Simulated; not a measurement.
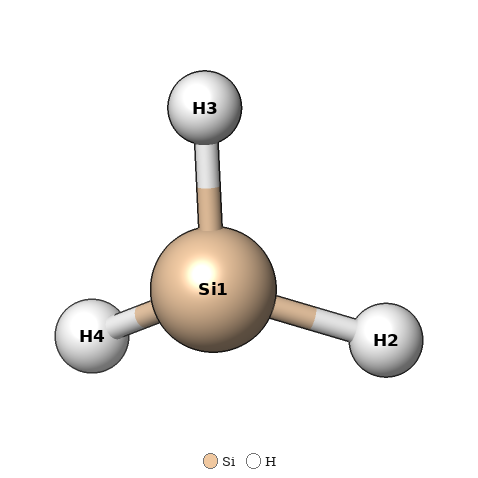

The atoms are numbered. The species is neutral and a spin doublet. Computed geometry: PBE0-D4/def2-TZVP optimisation.

> Describe the coordination of atom 1.

Si1 has 3 neighbours (H2 at 1.49, H3 at 1.49, H4 at 1.49 Å); the arrangement is trigonal pyramidal.

Timing: the PBE0-D4/def2-TZVP relaxation behind this (4 atoms in its input) took 1.1 s on 2 threads (processor not recorded). The program was a development build.
